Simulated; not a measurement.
**1 ML Ni on Cu(001), 2 substrate layers: parallel and opposed starts**

Wanted: the moments of 1 ML Ni on Cu(001), 2 substrate layers and the energy of each order that was tried.

Calculated with an electronic-structure code; PBE; plane-wave spin-polarised DFT, collinear, PAW, self-consistent single point; PAW set soft_1.

## Step 1: The structure

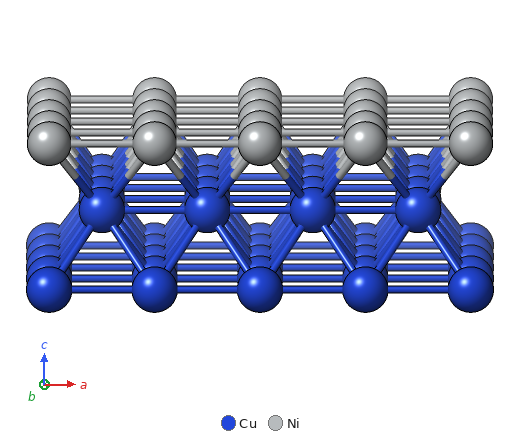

Start, viewed nearly edge on; copper blue, nickel light grey. 4×4×1 cells are drawn. Some periodic images of atoms are drawn too.

The cell holds 3 atoms: 2 Cu and 1 Ni. Its edges and angles: a = 2.556 Å, b = 2.556 Å, c = 17.561 Å, α = 90.0°, β = 90.0°, γ = 90.0°. pseudomorphic film on the measured substrate lattice, hard-sphere layer spacings, unrelaxed, 14 A of vacuum. Vacuum lies along c.

## Step 2: Run 1 (ferro +)

A self-consistent run from these starting moments shows which magnetic state they lead to.

All moments start parallel, the simplest order.

File input.yaml:

```yaml
crystal:
  lattice:
    - [2.556191, 0.0, 0.0]
    - [0.0, 2.556191, 0.0]
    - [0.0, 0.0, 17.560711]
  atoms:
    - { symbol: Cu, position: [0.0, 0.0, 0.398617] }
    - { symbol: Cu, position: [0.5, 0.5, 0.501546] }
    - { symbol: Ni, position: [0.0, 0.0, 0.601383], spin: 1.0 }
magnetization:
  spin_polarized: true
kpoints:
  mp_grid: { grid: [14, 14, 1] }
hamiltonian:
  xc: pbe
  pseudopotentials: { kind: paw, paw: { folder: soft_1 } }
scf:
  occupations: { method: fermi_dirac, width: 0.05 }
  lower_state_search: "off"
checkpoint:
  write: ground.run
  compress: false
  write_wavefunctions: false
  write_every: 100000
```

The run is started by

```sh
$ dft run input.yaml --threads 4 --pin off --max-ram 8192MiB --backend cpu --events-out ev --progress --plain --runs-dir out
```

Numbers of over 12 decimals in the logs are rounded to 6 here.

The program printed:

```text
Engine: dft, aarch64-unknown-linux-gnu
Pseudopotentials: kind: paw
Pseudopotential: Cu, paw, valence charge 19, recommended cutoff 420 eV (normal), soft_1/Cu.paw
Pseudopotential: Ni, paw, valence charge 18, recommended cutoff 420 eV (normal), soft_1/Ni.paw
Functional definition: PBE
  parameter kappa = 0.804
  parameter beta = 0.066725
  exchange = pbe_x(kappa = kappa, mu = beta*pi^2/3)
  correlation = pbe_c(beta = beta)
Crystal: 3 atoms, lattice volume = 114.744 Å³
Basis set: ecut = 420 eV, 2247 PW (Γ)
Bands: 35, of which v1, the nominal top of the filled ones, is band 28 counted from 1 (27 counted from 0)
Symmetry: 8 space group operations
Space group: P4mm (ITA 99), of the structure as read, at distance tolerance 4.9e-5 Å
Magnetic group: BNS 99.163 (UNI 823), of the structure as read, at distance tolerance 4.9e-5 Å
k-points: 36 of 196
Non-local potential: Cu, projectors of the file, l = 0: 3, l = 1: 2, l = 2: 3, l = 3: 1
Non-local potential: Ni, projectors of the file, l = 0: 3, l = 1: 2, l = 2: 3, l = 3: 1
PAW form: soft (Blöchl's): semilocal exchange-correlation on the pseudo side does not see the compensation charge
PAW one-centre angular grid: Cu, 590 points (default); XC on 64 Gauss nodes
PAW one-centre angular grid: Ni, 590 points (default); XC on 64 Gauss nodes
Initial density: superposition of atomic densities (neutral atoms: chi_scale 0, normalization atom)
Starting moments: Σ|m| = 1 μB on 1 of 3 sites
Initial wavefunctions: pseudopotential atomic-orbital guess
Functional: x = pbe(κ = 0.804, μ = 0.219515), c = pbe(β = 0.066725)
SCF iter   1: F=—  HF=-19095.032667 eV  |F-HF|=—  |Δ(HF+E_count)|=         —  Δρ=1.56e-1 (↑1.12e-1 ↓1.56e-1)  dr2=1.07e2  dr2_m=1.70e0  M=0.055 μB ∫|m|=0.099 μB  β_m=0.30  ethr=3.10e-3  ⟨swp⟩=8.8  Hψ=12028  notcnv=0  defer=1
preconditioner: auto → LDOS  [metal: Δε(μ)=0.003 eV  Ē_g=7.945 eV  σ=0.050 eV  W_gap=0.02  n_scr=12 (ndim 8)  ℏωp=19.6 eV  f_vac=0.613  D(μ)=6.44/eV (n_scr^D=60)]
spin=Collinear: LDOS preconditioning applied to the charge; magnetization (m = ρ↑ − ρ↓) channel mixes plain (no charge-response kernel on spin).
SCF iter   2: F=—  HF=-19089.781991 eV  |F-HF|=—  |Δ(HF+E_count)|=    5.25e0  Δρ=6.02e-2 (↑4.69e-2 ↓6.02e-2)  dr2=8.79e0  dr2_m=6.25e-2  M=0.822 μB ∫|m|=0.865 μB  β_m=1.00  ethr=3.10e-3  ⟨swp⟩=3.3  Hψ=6253  notcnv=0  defer=107
SCF iter   3: F=—  HF=-19088.729030 eV  |F-HF|=—  |Δ(HF+E_count)|=    1.05e0  Δρ=4.86e-2 (↑1.56e-2 ↓4.86e-2)  dr2=6.67e0  dr2_m=5.44e-1  M=0.255 μB ∫|m|=0.382 μB  β_m=0.30  ethr=3.10e-3  ⟨swp⟩=2.4  Hψ=5417  notcnv=0  defer=111
SCF iter   4: F=—  HF=-19088.527642 eV  |F-HF|=—  |Δ(HF+E_count)|=   2.01e-1  Δρ=1.68e-2 (↑1.59e-2 ↓1.68e-2)  dr2=1.41e0  dr2_m=3.99e-2  M=0.493 μB ∫|m|=0.585 μB  β_m=0.30  ethr=3.10e-3  ⟨swp⟩=2.2  Hψ=4015  notcnv=0  defer=118
SCF iter   5: F=—  HF=-19088.460173 eV  |F-HF|=—  |Δ(HF+E_count)|=   6.75e-2  Δρ=1.77e-2 (↑7.45e-3 ↓1.77e-2)  dr2=1.13e0  dr2_m=3.10e-2  M=0.724 μB ∫|m|=0.785 μB  β_m=1.00  ethr=2.53e-3  ⟨swp⟩=2.0  Hψ=3083  notcnv=0  defer=125
SCF iter   6: F=—  HF=-19088.447353 eV  |F-HF|=—  |Δ(HF+E_count)|=   1.28e-2  Δρ=1.81e-2 (↑5.01e-3 ↓1.81e-2)  dr2=4.56e-1  dr2_m=9.63e-2  M=0.486 μB ∫|m|=0.583 μB  β_m=0.30  ethr=2.02e-3  ⟨swp⟩=2.0  Hψ=3078  notcnv=0  defer=125
SCF iter   7: F=—  HF=-19088.448277 eV  |F-HF|=—  |Δ(HF+E_count)|=   9.24e-4  Δρ=3.62e-3 (↑3.62e-3 ↓1.95e-3)  dr2=8.76e-2  dr2_m=1.07e-3  M=0.619 μB ∫|m|=0.699 μB  β_m=0.30  ethr=8.15e-4  ⟨swp⟩=2.1  Hψ=3125  notcnv=0  defer=122
SCF iter   8: F=—  HF=-19088.453272 eV  |F-HF|=—  |Δ(HF+E_count)|=   5.00e-3  Δρ=3.40e-3 (↑2.09e-3 ↓3.40e-3)  dr2=6.28e-3  dr2_m=7.69e-3  M=0.569 μB ∫|m|=0.658 μB  β_m=0.30  ethr=1.57e-4  ⟨swp⟩=2.6  Hψ=3367  notcnv=0  defer=121
Mixer restart at iter 8: flushing history
spin-set hold released at iteration 8 (site moments contracting): the magnetisation degrees of freedom join the quasi-Newton model from the next iteration; the mixer history was flushed
SCF iter   9: F=—  HF=-19088.455358 eV  |F-HF|=—  |Δ(HF+E_count)|=   2.09e-3  Δρ=2.87e-3 (↑1.28e-3 ↓2.87e-3)  dr2=6.83e-3  dr2_m=4.39e-3  M=0.565 μB ∫|m|=0.655 μB  β_m=0.65  ethr=1.12e-5  ⟨swp⟩=1.9  Hψ=3383  notcnv=0  defer=121
[...]
SCF iter  13: F=—  HF=-19088.457445 eV  |F-HF|=—  |Δ(HF+E_count)|=   5.08e-5  Δρ=2.32e-4 (↑1.21e-4 ↓2.32e-4)  dr2=1.72e-5  dr2_m=2.84e-5  M=0.572 μB ∫|m|=0.664 μB  β_m=0.70  ethr=1.89e-7  ⟨swp⟩=2.0  Hψ=3698  notcnv=0  defer=121
SCF iter  14: F=—  HF=-19088.457497 eV  |F-HF|=—  |Δ(HF+E_count)|=   5.21e-5  Δρ=2.66e-4 (↑2.17e-4 ↓2.66e-4)  dr2=1.50e-4  dr2_m=2.58e-6  M=0.575 μB ∫|m|=0.668 μB  β_m=0.57  ethr=3.07e-8  ⟨swp⟩=2.7  Hψ=5164  notcnv=0  defer=121
SCF iter  15: F=—  HF=-19088.457470 eV  |F-HF|=—  |Δ(HF+E_count)|=   2.71e-5  Δρ=7.11e-5 (↑5.85e-5 ↓7.11e-5)  dr2=9.08e-6  dr2_m=7.56e-7  M=0.578 μB ∫|m|=0.672 μB  β_m=0.54  ethr=3.07e-8  ⟨swp⟩=2.2  Hψ=4631  notcnv=0  defer=121
SCF iter  16: F=—  HF=-19088.457481 eV  |F-HF|=—  |Δ(HF+E_count)|=   1.14e-5  Δρ=6.84e-5 (↑3.46e-5 ↓6.84e-5)  dr2=1.00e-5  dr2_m=7.30e-7  M=0.579 μB ∫|m|=0.673 μB  β_m=0.62  ethr=1.62e-8  ⟨swp⟩=2.1  Hψ=4478  notcnv=0  defer=121
SCF iter  17: F=—  HF=-19088.457486 eV  |F-HF|=—  |Δ(HF+E_count)|=   5.31e-6  Δρ=1.49e-5 (↑1.25e-5 ↓1.49e-5)  dr2=4.56e-7  dr2_m=5.88e-8  M=0.579 μB ∫|m|=0.673 μB  β_m=0.64  ethr=1.62e-8  ⟨swp⟩=1.6  Hψ=2557  notcnv=0  defer=121
iter 18 did not close the SCF: its close was put off for a magnetic moment that had not settled (scf_convergence_deferred on its scf_iter line)
SCF iter  18: F=-19088.457487 eV  HF=-19088.457487 eV  |F-HF|=1.35e-7  |Δ(HF+E_count)|=   6.18e-7  Δρ=3.40e-6 (↑2.60e-6 ↓3.40e-6)  dr2=1.77e-8  dr2_m=5.55e-9  M=0.579 μB ∫|m|=0.673 μB  β_m=0.74  ethr=1.79e-10  ⟨swp⟩=1.9  Hψ=7602  notcnv=0
iter 19 met the thresholds in force, and the SCF goes on: an eigenvalue changes by 0.59 meV, over its tolerance of 0.50 meV (output.eigenvalues, Limitations)
SCF iter  19: F=-19088.457487 eV  HF=-19088.457487 eV  |F-HF|=4.87e-9  |Δ(HF+E_count)|=   1.50e-7  Δρ=2.32e-6 (↑1.55e-6 ↓2.32e-6)  dr2=8.55e-9  dr2_m=1.45e-9  M=0.579 μB ∫|m|=0.673 μB  β_m=0.84  ethr=3.16e-11  ⟨swp⟩=1.1  Hψ=6418  notcnv=0
SCF iter  20: F=-19088.457487 eV  HF=-19088.457487 eV  |F-HF|=3.19e-9  |Δ(HF+E_count)|=   2.99e-9  Δρ=1.48e-6 (↑8.01e-7 ↓1.48e-6)  dr2=4.07e-9  dr2_m=4.61e-10  M=0.579 μB ∫|m|=0.673 μB  ethr=1.53e-11  ⟨swp⟩=1.0  Hψ=6272  notcnv=0
SCF 1 converged in 20 iterations: F = -19088.457487 eV  dr2 = 4.07e-9
  greatest PAW one-centre occupation: 1.001 electrons in one spin orbital (limit 2), on the Ni atom at site 2 (counted from 0), in its partial waves of l = 1
SCF converged after 20 iterations
an eigenvalue changed by more than its tolerance at an iteration that met the thresholds in force, so the SCF went on 1 time: the last check found none over its tolerance
Magnetization: 0.5788 μB (28.2894 up, 27.7106 down)
Absolute magnetization: 0.6742 μB (∫|ρ↑−ρ↓|, with the PAW one-centre terms)
Spin contamination: 0.0215 ħ² per cell (⟨S²⟩ above its minimum at these occupations)
Per-site moments (μB) at R_I (Å): [(-0.00312293, 1.0544287875), (0.017062, 1.038714), (0.593519, 1.038714)]
Free energy (F): -19088.457487 eV
Harris-Foulkes:  -19088.457487 eV  (|F-HF|=3.19e-9)
Internal energy: -19088.423144 eV  (E = F + TS)
E sigma→0 (E₀):  -19088.440316 eV
Entropy (-TS):   -0.034343 eV (-11.448 meV/atom)
Fermi energy:    1.775676 eV
--- Per-component energies (eV) ---
  E_band       = -1841.768956
  E_kinetic    = 859.665315
  E_local      = -75912.816077  (includes V_loc(G=0)·N_el)
  E_nonlocal   = 1670.141238
  E_hartree    = 36977.674979
  E_xc         = -246.830430
  E_vxc        = -318.251904  (∫ρ·V_xc dr)
  E_paw        = -5294.351798  (= ΣΔE_a)
  E_vpaw       = -2095.861516  (= ΣTr[D̂ρ^β])
  E_aug_tail   = 0.002883  (compensation charges beyond the density's cutoff)
  E_ewald      = 22858.090746
  E_smearing   = -0.034343  (= −TS)
  E_closure    = -0.000000  (closes the sum)
  Σ components = -19088.457487   (vs F -19088.457487, Δ=0.00e0)
```

The job ended after 17 s (4 threads of Arm Neoverse V1, shared host; peak memory 0.41 GiB; 63 s of CPU time).

In the SCF lines HF is the Harris–Foulkes energy and dr2 the Hartree energy of the density residual, in eV; the loop may stop once dr2 is under the threshold and the program's other checks hold. Hψ counts applications of the Hamiltonian.

Site moment by atom:

```
atom  site moment (μB)
 Cu1            -0.003
 Cu2             0.017
 Ni3             0.594
```

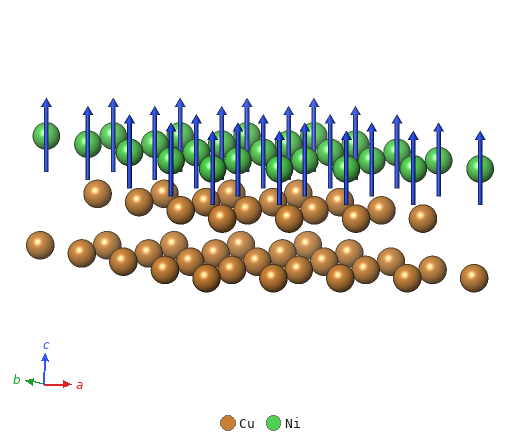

Site moment as arrows, the longest 0.594 μB. Up and down stand for the sign. Arrows give size and sign along the axis of quantisation, drawn up and down the page. 4×4×1 cells are drawn. Some periodic images of atoms are drawn too.

The run ends ferromagnetic, with moments up to 0.594 μB.

## Step 3: Start 2: antiferro q=(1/2,1/2,0) +−

Wavevectors q are in fractions of the reciprocal vectors of the first cell as typed.

Opposed moments come next; the k mesh has the same density, so that energies compare.

The cell is doubled to 6 atoms to hold this order.

input.yaml, the sections that differ from step 2:

```yaml
crystal:
  lattice:
    - [5.112382, 0.0, 0.0]
    - [2.556191, 2.556191, 0.0]
    - [0.0, 0.0, 17.560711]
  atoms:
    - { symbol: Cu, position: [0.0, 0.0, 0.398617] }
    - { symbol: Cu, position: [0.5, 0.0, 0.398617] }
    - { symbol: Cu, position: [0.0, 0.5, 0.501546] }
    - { symbol: Cu, position: [0.5, 0.5, 0.501546] }
    - { symbol: Ni, position: [0.0, 0.0, 0.601383], spin: 1.0 }
    - { symbol: Ni, position: [0.5, 0.0, 0.601383], spin: -1.0 }
kpoints:
  mp_grid: { grid: [7, 14, 1] }
# magnetization, hamiltonian, scf, checkpoint: as in step 2
```

The program printed:

```text
[...]
Crystal: 6 atoms, lattice volume = 229.487 Å³
Basis set: ecut = 420 eV, 4451 PW (Γ)
Bands: 69, of which v1, the nominal top of the filled ones, is band 56 counted from 1 (55 counted from 0)
[... 1 set-up line as in the run before ...]
[...]
k-points: 20 of 98
[...]
Starting moments: Σ|m| = 2 μB on 2 of 6 sites
Starting magnetic order: antiferromagnet; a translation exchanges its spin sublattices: spin-degenerate at every k-point
[...]
SCF iter   1: F=—  HF=-38190.077638 eV  |F-HF|=—  |Δ(HF+E_count)|=         —  Δρ=1.35e-1 (↑1.35e-1 ↓1.35e-1)  dr2=2.12e2  dr2_m=3.30e0  M=0.000 μB ∫|m|=0.197 μB  β_m=0.30  ethr=3.10e-3  ⟨swp⟩=8.3  Hψ=6056  notcnv=0  defer=17
[...]
SCF iter  22: F=-38176.881921 eV  HF=-38176.881921 eV  |F-HF|=4.53e-9  |Δ(HF+E_count)|=   2.76e-8  Δρ=4.47e-7 (↑4.45e-7 ↓4.47e-7)  dr2=1.66e-9  dr2_m=4.08e-11  M=0.000 μB ∫|m|=0.000 μB  ethr=4.47e-12  ⟨swp⟩=1.0  Hψ=2901  notcnv=0
WARN: the starting moments were not kept: the SCF closed with an absolute magnetisation of 4.8e-5 μB, where they sum to 2 μB in size (2 sites). That is at most 0.1 of that sum. Measured as dr2_m measures the in/out step, that magnetisation stands 1.9e-9 eV from none, at or under the dr2_threshold of 1.0e-7 eV: it is no larger than a step whose dr2_m would equal this threshold. The system may hold no moment; this SCF  [...]
SCF 1 converged in 22 iterations: F = -38176.881921 eV  dr2 = 1.66e-9
[...]
SCF converged after 22 iterations
Magnetization: 0.0000 μB (56.0000 up, 56.0000 down)
Absolute magnetization: 0.0000 μB (∫|ρ↑−ρ↓|, with the PAW one-centre terms)
[...]
Per-site moments (μB) at R_I (Å): [(-6.356185736655232e-7, 1.0544287875), (6.356185736655225e-7, 1.0544287875), (1.1715272588009932e-17, 1.038714), (-1.1714738526554527e-17, 1.038714), (-1.9858825890813616e-5, 1.038714), (1.9858825890813616e-5, 1.038714)]
Free energy (F): -38176.881921 eV
[...]
Internal energy: -38176.810762 eV  (E = F + TS)
E sigma→0 (E₀):  -38176.846342 eV
Entropy (-TS):   -0.071159 eV (-11.860 meV/atom)
Fermi energy:    1.737922 eV
[...]
```

The job ended after 19 s (4 threads; peak memory 0.69 GiB).

The site moment vanishes on all atoms.

The run ends non-magnetic by the rule used here (no moment over 0.15 μB; the largest is 0.000), 5.51 meV an atom above the first run in free energy.

## Step 4: Start 3: antiferro q=(0,1/2,0) +−

The density is converged from the given moments; the state reached depends on that start.

The cell is doubled to 6 atoms to hold this order.

This run holds the same structure in another cell (a 5.112 → 2.556 Å, b 3.615 → 5.112 Å, γ 45.0 → 90.0°).

input.yaml, the sections that differ from step 3:

```yaml
crystal:
  lattice:
    - [2.556191, 0.0, 0.0]
    - [0.0, 5.112382, 0.0]
    - [0.0, 0.0, 17.560711]
  atoms:
    - { symbol: Cu, position: [0.0, 0.0, 0.398617] }
    - { symbol: Cu, position: [0.0, 0.5, 0.398617] }
    - { symbol: Cu, position: [0.5, 0.25, 0.501546] }
    - { symbol: Cu, position: [0.5, 0.75, 0.501546] }
    - { symbol: Ni, position: [0.0, 0.0, 0.601383], spin: 1.0 }
    - { symbol: Ni, position: [0.0, 0.5, 0.601383], spin: -1.0 }
kpoints:
  mp_grid: { grid: [14, 7, 1] }
# magnetization, hamiltonian, scf, checkpoint: as in step 3
```

The program printed:

```text
[...]
Crystal: 6 atoms, lattice volume = 229.487 Å³
Basis set: ecut = 420 eV, 4483 PW (Γ)
Bands: 69, of which v1, the nominal top of the filled ones, is band 56 counted from 1 (55 counted from 0)
Symmetry: 4 space group operations
[...]
k-points: 32 of 98
[...]
Starting moments: Σ|m| = 2 μB on 2 of 6 sites
[...]
Per-site moments (μB) at R_I (Å): [(-0.00381951, 1.0544287875), (0.00381951, 1.0544287875), (5.024308275536891e-18, 1.038714), (4.352492034356023e-19, 1.038714), (0.309600, 1.038714), (-0.309600, 1.038714)]
Free energy (F): -38176.885981 eV
[...]
Internal energy: -38176.819518 eV  (E = F + TS)
E sigma→0 (E₀):  -38176.852750 eV
Entropy (-TS):   -0.066463 eV (-11.077 meV/atom)
Fermi energy:    1.748751 eV
[...]
[key lines of the parts left out:]
SCF converged after 23 iterations
Magnetization: 0.0000 μB (56.0000 up, 56.0000 down)
```

Elapsed: 29 s, on 4 threads; peak memory 0.85 GiB; 1.9 min of CPU time.

Site moment by atom:

```
atom  site moment (μB)
 Cu1            -0.004
 Cu2             0.004
 Cu3             0.000
 Cu4             0.000
 Ni5             0.310
 Ni6            -0.310
```

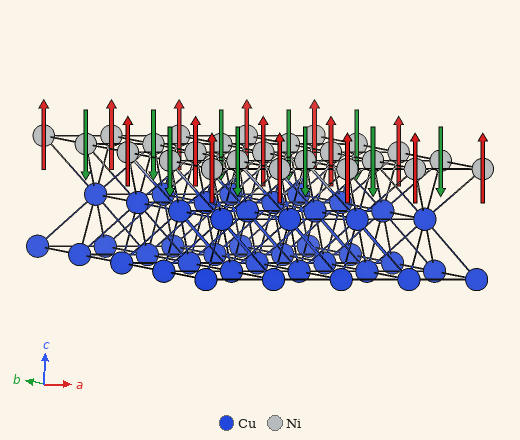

Site moment as arrows, the longest 0.310 μB. Up and down stand for the sign. Arrows give size and sign along the axis of quantisation, drawn up and down the page. The two directions have two colours. 4×2×1 cells are drawn. Some periodic images of atoms are drawn too.

The run ends antiferromagnetic, with moments up to 0.310 μB, 4.83 meV an atom above the first run in free energy.

## Step 5: Ranking

Lowest of the starts tried; no proof of the ground state; «order kept» is no where a typed moment turned over or fell under 0.15 μB. Ranking, by row:

```
               typed order        final state  order kept  energy over the lowest (meV an atom)  energy (meV a magnetic atom)  largest moment (μB)  net moment (μB a cell)  atoms
                   ferro +      ferromagnetic         yes                                     0                             0                0.594                   0.579      3
  antiferro q=(0,1/2,0) +-  antiferromagnetic         yes                                 4.832                          14.5                 0.31                       0      6
antiferro q=(1/2,1/2,0) +-       non-magnetic          no                                 5.509                         16.53                    0                       0      6
```

## Step 6: What came out

| Item | Value |
| --- | --- |
| lowest state found | ferromagnetic (typed ferro +) |
| largest site moment in that state | 0.594 μB |
| net moment a cell in that state | 0.58 μB |
| next state | antiferromagnetic, 14.5 meV a magnetic atom higher |

**Reading.** Of the runs that finished, the ferromagnetic state from the start «ferro +» lies lowest, with moments up to 0.594 μB, 14 meV a magnetic atom below the next, an antiferromagnetic state. 1 of 3 starts lost or turned typed moments, so their energies belong to the state reached, not the one typed.

Caveats: Only free energies at a smearing of 0.05 eV are compared; with states at the Fermi level the differences shift at zero width. Only 3 distinct collinear end states were compared; further patterns, canted and longer-period orders are not in the ranking. The program's own search for lower states was off in the run that this rests on.

[Logs and program files are shortened in this print: banners, set-up blocks, solver, clock and traceback lines can be left out without a mark of their own.]

[Logs are printed without paths, hosts, clocks, repeated set-up lines and the standing remarks that a program may print on its own settings, such as how far it seeks lower states.]

[Hosts, paths, dates, database ids (printed as entryN), source tags and the programs' standing remarks are cut or masked in the printed files.]

[Where a cell is said to come from a database of computed structures, the database is the Materials Project.]
